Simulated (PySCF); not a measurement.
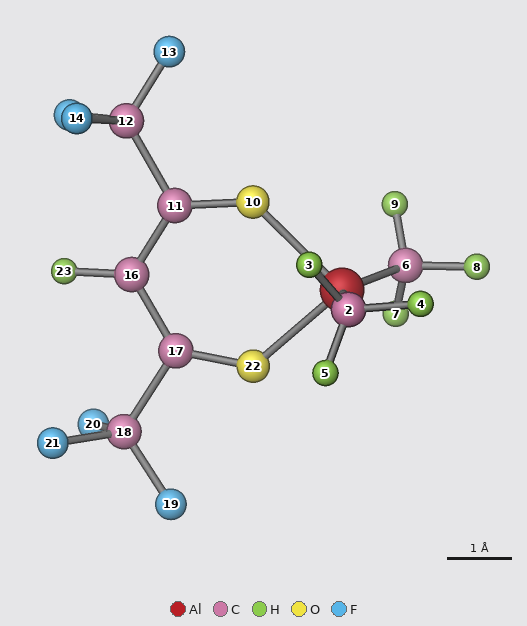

Fig. 1: The input geometry (ball-and-stick view, seen at a tilt; atoms are numbered from 1 in the order of the input). Sticks mark near contacts. Bond lengths as drawn: Al–C 1.93 to 2.00 Å, Al–O 1.93 to 1.98 Å, C–C 1.34 to 1.57 Å, C–F 1.28 to 1.40 Å, C–H 1.06 to 1.18 Å and C–O 1.26 to 1.27 Å.

# Run report: C7H7AlF6O2, geometry relaxation (part 1 of 2)

The run: geometry relaxation of C7H7AlF6O2 (AlMe2(hfac)). Method and program: PBE0-D3(BJ)/def2-SVP geometry optimisation, gas phase (PySCF 2.14.0).

The run did not end well. It belongs to a series of runs on one base structure; here: chelate: acac to hfac.

Input file
```
{"job": {"xc": "PBE0", "basis": "def2-SVP", "d3": "d3bj", "grid": 1, "maxiter": 40, "shake": 0.03, "kind": "geom"}, "charge": 0, "multiplicity": 1}
Al     1.380310    -0.122290     1.080770
C      0.605540     0.001960     2.922960
H     -0.120790     0.849300     3.075020
H      1.513720     0.110840     3.665710
H      0.049690    -0.908470     3.155780
C      3.003610    -0.133070     0.029780
H      3.097960    -1.044100    -0.599540
H      3.943800    -0.160560     0.664670
H      3.143680     0.727680    -0.573560
O      0.308170     1.275360     0.186790
C     -0.682590     1.204420    -0.597440
C     -1.224940     2.550090    -1.113650
F     -0.475860     3.588300    -1.016810
F     -2.409260     2.867990    -0.439800
F     -1.589730     2.450710    -2.427470
C     -1.276220     0.086110    -1.032950
C     -0.770560    -1.130790    -0.582670
C     -1.504990    -2.428650    -1.059180
F     -1.005200    -3.564880    -0.489940
F     -1.402600    -2.568970    -2.385820
F     -2.844140    -2.402170    -0.868340
O      0.204090    -1.365370     0.184160
H     -2.086430     0.106210    -1.800210
```

The first line tells a small driver script what to run in PySCF; the rest is the geometry in Å.

Command:
```bash
OMP_NUM_THREADS=2 python <driver script> task.json out
```

Log
```
step   0  E = -1261.00340055  max force = 0.067157
step   1  E = -1261.03110160  max force = 0.026259
step   2  E = -1261.03504221  max force = 0.012192
step   3  E = -1261.03607693  max force = 0.005281
step   4  E = -1261.03639044  max force = 0.006610
step   5  E = -1261.03667803  max force = 0.002458
step   6  E = -1261.03682884  max force = 0.002033
step   7  E = -1261.03696434  max force = 0.001453
step   8  E = -1261.03708607  max force = 0.001515
step   9  E = -1261.03716361  max force = 0.002445
step  10  E = -1261.03727940  max force = 0.001899
step  11  E = -1261.03751077  max force = 0.000910
step  12  E = -1261.03767862  max force = 0.002836
step  13  E = -1261.03785296  max force = 0.002040
step  14  E = -1261.03770856  max force = 0.003818
step  15  E = -1261.03806279  max force = 0.000876
step  16  E = -1261.03814872  max force = 0.000770
step  17  E = -1261.03826437  max force = 0.001078
step  18  E = -1261.03842332  max force = 0.000925
step  19  E = -1261.03876123  max force = 0.001269
step  20  E = -1261.03888359  max force = 0.000943
step  21  E = -1261.03895883  max force = 0.000949
step  22  E = -1261.03899642  max force = 0.000525
step  23  E = -1261.03900713  max force = 0.000626
step  24  E = -1261.03902229  max force = 0.000683
step  25  E = -1261.03903852  max force = 0.001214
step  26  E = -1261.03905972  max force = 0.002493
step  27  E = -1261.03908437  max force = 0.002503
step  28  E = -1261.03923103  max force = 0.001661
step  29  E = -1261.03940243  max force = 0.001863
step  30  E = -1261.03948642  max force = 0.001514
step  31  E = -1261.03953777  max force = 0.001197
step  32  E = -1261.03956259  max force = 0.000820
step  33  E = -1261.03959502  max force = 0.001237
step  34  E = -1261.03962692  max force = 0.001695
step  35  E = -1261.03969275  max force = 0.002064
step  36  E = -1261.03976823  max force = 0.001932
step  37  E = -1261.03984378  max force = 0.001353
step  38  E = -1261.03988046  max force = 0.000860
step  39  E = -1261.03991726  max force = 0.001057
step  40  E = -1261.03995014  max force = 0.001760
optimisation not converged
```

Trajectory as extended XYZ (Å, eV, eV/Å), 10 of the 41 frames kept, from step=0 to step=40
```
23
Properties=species:S:1:pos:R:3:forces:R:3 step=0 energy=-34313.65031
Al    1.3803   -0.1223    1.0808   -1.9901   0.7011  -0.4014
C     0.6055    0.0020    2.9230    2.0037   0.6992   0.6228
H    -0.1208    0.8493    3.0750    0.7609  -0.4147  -0.2385
H     1.5137    0.1108    3.6657   -1.8483  -0.1750  -0.9243
H     0.0497   -0.9085    3.1558    0.0209  -0.4104   0.2029
C     3.0036   -0.1331    0.0298    1.5462  -1.6562   1.7049
H     3.0980   -1.0441   -0.5995   -0.2417   0.2931   0.0439
H     3.9438   -0.1606    0.6647   -0.7630  -0.0100  -0.3692
H     3.1437    0.7277   -0.5736   -0.1283   1.2369  -1.0000
O     0.3082    1.2754    0.1868   -0.2056   0.1295  -0.1261
C    -0.6826    1.2044   -0.5974    2.0307   3.0179   0.9625
C    -1.2249    2.5501   -1.1137   -3.4534   0.3292  -0.7024
F    -0.4759    3.5883   -1.0168    1.3814   0.4272   0.4935
F    -2.4093    2.8680   -0.4398    1.5869  -0.8511  -0.6236
F    -1.5897    2.4507   -2.4275    0.3842  -0.3599   1.0019
C    -1.2762    0.0861   -1.0330   -1.5649  -2.3664  -1.4910
C    -0.7706   -1.1308   -0.5827   -0.2594  -1.8487   0.4198
C    -1.5050   -2.4287   -1.0592   -0.6692  -1.5224  -0.5530
F    -1.0052   -3.5649   -0.4899   -0.6162   1.8506  -0.4752
F    -1.4026   -2.5690   -2.3858    0.7513   0.2240   0.1390
F    -2.8441   -2.4022   -0.8683    1.0078   0.3206   0.8040
O     0.2041   -1.3654    0.1842   -0.3010   0.4049  -0.2754
H    -2.0864    0.1062   -1.8002    0.5670  -0.0192   0.7850
23
Properties=species:S:1:pos:R:3:forces:R:3 step=4 energy=-34314.54801
Al    1.2357   -0.0473    1.0045    0.0968  -0.0040   0.0346
C     0.7483    0.0011    2.8954    0.0833   0.0998   0.0925
H     0.0867    0.8618    3.1052    0.0433  -0.0622   0.0062
H     1.6106    0.0776    3.5849   -0.1128  -0.0117  -0.1352
H     0.1880   -0.9066    3.1754   -0.0049  -0.0190   0.0195
C     2.9966   -0.1563    0.1620   -0.0871  -0.0340   0.0133
H     3.0509   -1.0365   -0.5023    0.0348   0.0082   0.0313
H     3.8427   -0.2162    0.8653   -0.0395  -0.0037   0.0002
H     3.1569    0.7286   -0.4749    0.0591   0.0454  -0.0227
O     0.2819    1.3360    0.1241   -0.0526   0.1648   0.0005
C    -0.6950    1.2403   -0.6607   -0.0913  -0.1128  -0.0986
C    -1.3057    2.5602   -1.1630    0.3399   0.0674   0.1122
F    -0.4249    3.5453   -1.0845   -0.1200  -0.0896  -0.0147
F    -2.3632    2.8675   -0.4169   -0.0291   0.0213  -0.0046
F    -1.7053    2.4444   -2.4266   -0.0524   0.0139   0.0094
C    -1.2966    0.0540   -1.0839   -0.1246  -0.0034  -0.0880
C    -0.8265   -1.1746   -0.6165    0.0697  -0.0309   0.0661
C    -1.5183   -2.4554   -1.1088   -0.0161   0.1254  -0.0209
F    -1.0723   -3.5125   -0.4603   -0.0593  -0.0196  -0.0617
F    -1.2914   -2.6149   -2.4135   -0.0232  -0.0349   0.0991
F    -2.8360   -2.3549   -0.9291    0.0728  -0.0527  -0.0281
O     0.1335   -1.3473    0.1768   -0.0380  -0.0202  -0.0439
H    -2.1395    0.0955   -1.7740    0.0514  -0.0476   0.0334
23
Properties=species:S:1:pos:R:3:forces:R:3 step=9 energy=-34314.56904
Al    1.2194   -0.0195    0.9531    0.0154  -0.0381   0.0370
C     0.7908    0.0240    2.8580    0.0664   0.0326   0.0407
H     0.1181    0.8577    3.1227    0.0073  -0.0235  -0.0092
H     1.7056    0.1361    3.4673   -0.0755   0.0082  -0.0239
H     0.2994   -0.9061    3.1896   -0.0153  -0.0078  -0.0084
C     3.0263   -0.1141    0.2208    0.0207  -0.0349   0.0424
H     3.1828   -1.0036   -0.4124   -0.0197   0.0027  -0.0007
H     3.7620   -0.1699    1.0416    0.0102   0.0022  -0.0492
H     3.2887    0.7656   -0.3897   -0.0257   0.0160  -0.0010
O     0.2440    1.3322    0.0644   -0.0220   0.0768  -0.0212
C    -0.7503    1.2194   -0.6996   -0.0364  -0.0569  -0.0377
C    -1.3522    2.5477   -1.1765   -0.0514  -0.1257   0.0626
F    -0.4075    3.4403   -1.3968    0.1051   0.0975  -0.0553
F    -2.1677    3.0127   -0.2333   -0.0397   0.0393   0.0115
F    -2.0589    2.3845   -2.2929    0.0128   0.0192   0.0238
C    -1.3567    0.0264   -1.0931    0.0285   0.0117  -0.0046
C    -0.8500   -1.1931   -0.6310   -0.0551   0.0056  -0.0377
C    -1.5310   -2.4795   -1.1261    0.0561   0.0470   0.0334
F    -1.1253   -3.5281   -0.4382   -0.0225  -0.0323  -0.0170
F    -1.2419   -2.6677   -2.4134   -0.0170  -0.0148   0.0282
F    -2.8533   -2.3704   -1.0111    0.0086  -0.0211  -0.0147
O     0.1299   -1.3506    0.1379    0.0225   0.0072  -0.0233
H    -2.2148    0.0459   -1.7629    0.0267  -0.0110   0.0242
23
Properties=species:S:1:pos:R:3:forces:R:3 step=13 energy=-34314.58780
Al    1.2368   -0.0308    0.9574    0.0098   0.0680  -0.0223
C     0.7279    0.0063    2.8422    0.0031  -0.0457  -0.0234
H    -0.0208    0.7884    3.0490   -0.0268   0.0038  -0.0071
H     1.5843    0.1950    3.5073    0.0449   0.0114   0.0241
H     0.2858   -0.9557    3.1539   -0.0033   0.0070   0.0072
C     3.0276   -0.0808    0.1835   -0.0472  -0.0219   0.0257
H     3.1496   -0.9414   -0.4953    0.0087   0.0051  -0.0122
H     3.8233   -0.1478    0.9417    0.0117   0.0044   0.0155
H     3.2151    0.8292   -0.4105    0.0272   0.0048  -0.0126
O     0.2571    1.3308    0.0693    0.0274  -0.0617   0.0115
C    -0.7623    1.2114   -0.6595    0.0045   0.0296   0.0335
C    -1.3297    2.5532   -1.1355    0.0791   0.0877  -0.0712
F    -0.3994    3.2159   -1.8183   -0.1049  -0.0791   0.0883
F    -1.6885    3.2855   -0.0875    0.0302  -0.0298  -0.0183
F    -2.3916    2.3936   -1.9186   -0.0312  -0.0118  -0.0158
C    -1.3776    0.0167   -1.0354   -0.0122   0.0209  -0.0024
C    -0.8349   -1.2040   -0.6208    0.0511  -0.0133   0.0204
C    -1.4895   -2.5002   -1.1220   -0.0519  -0.0224  -0.0506
F    -1.1324   -3.5359   -0.3877    0.0096   0.0221   0.0286
F    -1.1205   -2.7232   -2.3826    0.0260   0.0108  -0.0069
F    -2.8168   -2.3928   -1.0949   -0.0042   0.0184  -0.0030
O     0.1788   -1.3586    0.1047   -0.0251  -0.0098   0.0018
H    -2.2652    0.0348   -1.6622   -0.0264   0.0016  -0.0110
23
Properties=species:S:1:pos:R:3:forces:R:3 step=18 energy=-34314.60332
Al    1.2023   -0.0304    0.9916   -0.0037   0.0010  -0.0248
C     0.7076   -0.0291    2.8797   -0.0116   0.0065  -0.0077
H    -0.0940    0.6965    3.0971   -0.0120  -0.0101  -0.0070
H     1.5570    0.2209    3.5351    0.0179   0.0033   0.0098
H     0.3386   -1.0203    3.1940    0.0047  -0.0045   0.0072
C     2.9949   -0.0800    0.2233   -0.0171  -0.0198   0.0037
H     3.1080   -0.9215   -0.4810    0.0044   0.0016   0.0004
H     3.7844   -0.1833    0.9844    0.0055  -0.0001   0.0096
H     3.2058    0.8420   -0.3441    0.0129   0.0103  -0.0003
O     0.2257    1.3346    0.1101   -0.0020  -0.0190   0.0113
C    -0.7808    1.2247   -0.6378    0.0406   0.0235  -0.0238
C    -1.3127    2.5683   -1.1513   -0.0302  -0.0038   0.0191
F    -0.4018    3.1343   -1.9352   -0.0172  -0.0137   0.0000
F    -1.5538    3.3777   -0.1288   -0.0057  -0.0079  -0.0159
F    -2.4366    2.4227   -1.8489    0.0465  -0.0037   0.0168
C    -1.3917    0.0345   -1.0346   -0.0233  -0.0178   0.0287
C    -0.8484   -1.1893   -0.6300   -0.0009   0.0098  -0.0147
C    -1.4492   -2.4875   -1.1872   -0.0292  -0.0125  -0.0475
F    -1.3516   -3.4700   -0.3103   -0.0081   0.0187   0.0476
F    -0.7895   -2.8357   -2.2903    0.0270   0.0234   0.0049
F    -2.7311   -2.3258   -1.5067   -0.0251   0.0107   0.0025
O     0.1447   -1.3507    0.1221    0.0295   0.0018   0.0048
H    -2.2708    0.0570   -1.6728   -0.0030   0.0023  -0.0247
```

The PBE0-D3(BJ)/def2-SVP geometry optimisation behind this (23 atoms in its input) lasted 13 min of wall time on 2 threads of AMD EPYC 9R45, with a peak memory of 2.1 GiB. The host was shared with other jobs, which can slow a run.
